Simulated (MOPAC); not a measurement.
**AlBGeSiH8 (SMILES B[SiH2][AlH][GeH3]): AM1 (electric field (0, -0.2, 0.2) V/angstrom)**

What is the electrostatic solvation energy at fixed shape (COSMO, benzene) of AlBGeSiH8 at AM1 (electric field (0, -0.2, 0.2) V/angstrom)? 

Program for the calculation: MOPAC 23.2.5.

5 further runs of the same task are left out: 4 that didn't finish, 1 set aside as unsound or not needed.

### 1 The system as given

The species is AlBGeSiH8 (12 atoms), meant as a singlet with charge 0. As SMILES, `B[SiH2][AlH][GeH3]`. Geometry: a rough force-field guess. This is one conformer, not always the lowest.

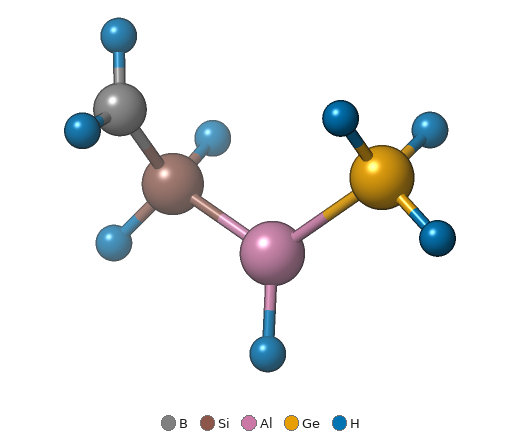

The structure, seen from a chosen angle (boron grey, silicon brown, aluminium pink, germanium amber, hydrogen blue).

### 2 Energy and forces at AM1 (electric field (0, -0.2, 0.2) V/angstrom)

albgeh8si.mop reads:

```
PL FIELD=(0,-0.2,0.2) GRADIENTS ITRY=60 CHARGE=0 1SCF ++
MULLIK CAMP-KING DAMP=1.0 DISP AM1 THREADS=1 AUX(PRECISION=6)
AlBGeH8Si charge 0

B
Si 1 r2
Al 2 r3 1 a3
Ge 3 r4 2 a4 1 d4
H 1 r5 2 a5 3 d5
H 1 r6 5 a6 2 d6
H 2 r7 1 a7 5 d7
H 2 r8 7 a8 1 d8
H 3 r9 2 a9 8 d9
H 4 r10 3 a10 9 d10
H 4 r11 10 a11 3 d11
H 4 r12 10 a12 11 d12

r2 1.913904
r3 2.329234
a3 107.197480
r4 2.500788
a4 121.057110
d4 -56.336810
r5 1.161475
a5 123.002950
d5 -63.557180
r6 1.224548
a6 116.503810
d6 173.958660
r7 1.458918
a7 110.357620
d7 55.149340
r8 1.441905
a8 112.266430
d8 -122.119380
r9 1.649961
a9 120.314180
d9 -123.106830
r10 1.507021
a10 107.700720
d10 -119.262020
r11 1.578741
a11 110.719430
d11 113.422670
r12 1.518982
a12 113.399030
d12 125.474240
```

On the command line:

```console
$ mopac albgeh8si.mop
```

albgeh8si.out:

```text
MOPAC v23.2.5
AM1 CALCULATION RESULTS
[...]
           Empirical Formula: H8 B Si Al Ge  =    12 atoms
      MOLECULAR POINT GROUP   :   C1
[...]
     SCF FIELD WAS ACHIEVED
[...]
                              SUM =         73.28919 KCAL/MOL = FINAL HEAT OF FORMATION
          TOTAL ENERGY            =       -391.82930 EV
          ELECTRONIC ENERGY       =      -1320.24626 EV
          CORE-CORE REPULSION     =        928.41696 EV
          COSMO AREA              =        169.72 SQUARE ANGSTROMS
          COSMO VOLUME            =        173.49 CUBIC ANGSTROMS
          GRADIENT NORM           =         80.03750          =       23.10484 PER ATOM
          IONIZATION POTENTIAL    =          8.699132 EV
          HOMO LUMO ENERGIES (EV) =         -8.699 -1.276
          NO. OF FILLED LEVELS    =         11
          MOLECULAR WEIGHT        =        146.5302         POINT GROUP:  C1
[...]
                             CARTESIAN COORDINATES
   1    B        0.000000000     0.000000000     0.000000000
   2   Si        1.913904000     0.000000000     0.000000000
   3   Al        2.602579380     2.225097132     0.000000000
   4   Ge        1.849617900     3.808658156    -1.783065931
   5    H       -0.632634776     0.433754303     0.872155158
   6    H       -0.616276507    -0.571667861    -0.890458830
   7    H        2.421430457    -0.656983025     1.199679929
   8    H        2.388996266    -0.626656273    -1.208585654
   9    H        3.508941231     2.816354466     1.245509640
  10    H        0.342624139     3.805963705    -1.791716907
  11    H        2.416954513     3.188533259    -3.119478078
  12    H        2.448921956     5.180010343    -1.523192607
[...]
              NET ATOMIC CHARGES AND DIPOLE CONTRIBUTIONS
  ATOM NO.   TYPE          CHARGE      No. of ELECS.   s-Pop       p-Pop
    1          B           0.155224        2.8448     1.31136     1.53342
    2         Si           0.228268        3.7717     0.90115     2.87058
    3         Al           0.143793        2.8562     1.21856     1.63765
    4         Ge          -0.231118        4.2311     0.94886     3.28225
    5          H          -0.097755        1.0978     1.09776
    6          H          -0.084548        1.0845     1.08455
    7          H          -0.125600        1.1256     1.12560
    8          H          -0.103921        1.1039     1.10392
    9          H          -0.050635        1.0506     1.05063
   10          H           0.039748        0.9603     0.96025
   11          H           0.063188        0.9368     0.93681
   12          H           0.063356        0.9366     0.93664
 DIPOLE           X         Y         Z       TOTAL
 POINT-CHG.     0.428     0.632    -0.244     0.801
 HYBRID         0.106    -0.030    -0.116     0.160
 SUM            0.534     0.602    -0.360     0.881
[...]
 * JOB ENDED NORMALLY *
[...]
```

Run time: 0.04 s. Hardware: 1 thread of Arm Neoverse N1, shared host.

### 3 Energy and gradient at AM1 (COSMO benzene, electric field (0, -0.2, 0.2) V/angstrom)

calc.mop reads:

```
AM1 CAMP-KING FIELD=(0,-0.2,0.2) 1SCF DISP PL ++
EPS=2.27 DAMP=1.0 ITRY=60 GRADIENTS MULLIK THREADS=1 AUX(PRECISION=6)
AlBGeH8Si gradient
B[SiH2][AlH][GeH3]
B
Si 1 r2
Al 2 r3 1 a3
Ge 3 r4 2 a4 1 d4
H 1 r5 2 a5 3 d5
H 1 r6 5 a6 2 d6
H 2 r7 1 a7 5 d7
H 2 r8 7 a8 1 d8
H 3 r9 2 a9 8 d9
H 4 r10 3 a10 9 d10
H 4 r11 10 a11 3 d11
H 4 r12 10 a12 11 d12

r2 1.913904
r3 2.329234
a3 107.197480
r4 2.500788
a4 121.057110
d4 -56.336810
r5 1.161475
a5 123.002950
d5 -63.557180
r6 1.224548
a6 116.503810
d6 173.958660
r7 1.458918
a7 110.357620
d7 55.149340
r8 1.441905
a8 112.266430
d8 -122.119380
r9 1.649961
a9 120.314180
d9 -123.106830
r10 1.507021
a10 107.700720
d10 -119.262020
r11 1.578741
a11 110.719430
d11 113.422670
r12 1.518982
a12 113.399030
d12 125.474240
```

On the command line:

```console
$ mopac calc.mop
```

calc.out:

```text
MOPAC v23.2.5
AM1 CALCULATION RESULTS
[...]
           Empirical Formula: H8 B Si Al Ge  =    12 atoms
      MOLECULAR POINT GROUP   :   C1
[...]
     SCF FIELD WAS ACHIEVED
[...]
                              SUM =         72.21289 KCAL/MOL = FINAL HEAT OF FORMATION
          VAN DER WAALS AREA      =        169.72 SQUARE ANGSTROMS
          TOTAL ENERGY            =       -391.87597 EV
          ELECTRONIC ENERGY       =       -862.03166 EV
          CORE-CORE REPULSION     =        470.15569 EV
          DIELECTRIC ENERGY       =         -0.04949 EV
          COSMO AREA              =        169.72 SQUARE ANGSTROMS
          COSMO VOLUME            =        173.49 CUBIC ANGSTROMS
          GRADIENT NORM           =         80.34443          =       23.19344 PER ATOM
          IONIZATION POTENTIAL    =          8.650335 EV
          HOMO LUMO ENERGIES (EV) =         -8.650 -1.113
          NO. OF FILLED LEVELS    =         11
[...]
                             CARTESIAN COORDINATES
   1    B        0.000000000     0.000000000     0.000000000
   2   Si        1.913904000     0.000000000     0.000000000
   3   Al        2.602579380     2.225097132     0.000000000
   4   Ge        1.849617900     3.808658156    -1.783065931
   5    H       -0.632634776     0.433754303     0.872155158
   6    H       -0.616276507    -0.571667861    -0.890458830
   7    H        2.421430457    -0.656983025     1.199679929
   8    H        2.388996266    -0.626656273    -1.208585654
   9    H        3.508941231     2.816354466     1.245509640
  10    H        0.342624139     3.805963705    -1.791716907
  11    H        2.416954513     3.188533259    -3.119478078
  12    H        2.448921956     5.180010343    -1.523192607
[...]
              NET ATOMIC CHARGES AND DIPOLE CONTRIBUTIONS
  ATOM NO.   TYPE          CHARGE      No. of ELECS.   s-Pop       p-Pop
    1          B           0.163533        2.8365     1.30976     1.52671
    2         Si           0.235522        3.7645     0.90008     2.86440
    3         Al           0.191698        2.8083     1.20624     1.60207
    4         Ge          -0.272504        4.2725     0.95091     3.32160
    5          H          -0.102927        1.1029     1.10293
    6          H          -0.093541        1.0935     1.09354
    7          H          -0.134373        1.1344     1.13437
    8          H          -0.109798        1.1098     1.10980
    9          H          -0.067150        1.0672     1.06715
   10          H           0.046323        0.9537     0.95368
   11          H           0.073165        0.9268     0.92683
   12          H           0.070051        0.9299     0.92995
 DIPOLE           X         Y         Z       TOTAL
 POINT-CHG.     0.525     0.663    -0.243     0.880
 HYBRID         0.090    -0.046    -0.137     0.170
 SUM            0.616     0.616    -0.380     0.950
[...]
 * JOB ENDED NORMALLY *
[...]
```

Wall time 0.08 s (1 thread of Arm Neoverse N1, shared host).

### 4 What came out

Level: AM1 (electric field (0, -0.2, 0.2) V/angstrom).

```
                                        quantity          value
                         gas phase: total energy   -14.39946 Eh
                        gas phase: dipole moment         0.88 D
                        gas phase: HOMO–LUMO gap        7.42 eV
                    gas phase: heat of formation  73.3 kcal/mol
                    COSMO, benzene: total energy   -14.40118 Eh
                   COSMO, benzene: dipole moment         0.95 D
                   COSMO, benzene: HOMO–LUMO gap        7.54 eV
               COSMO, benzene: heat of formation  72.2 kcal/mol
energy change from gas to solvent at fixed shape      -0.047 eV
```

**Reading.** The solvent model (COSMO, benzene) lowers the energy by 0.05 eV (−4.5 kJ/mol) at the same shape. It holds the electrostatic part alone, without cavity or dispersion terms. Mulliken charges (gas phase) run from -0.30 on Ge4 to +0.35 on Si2.
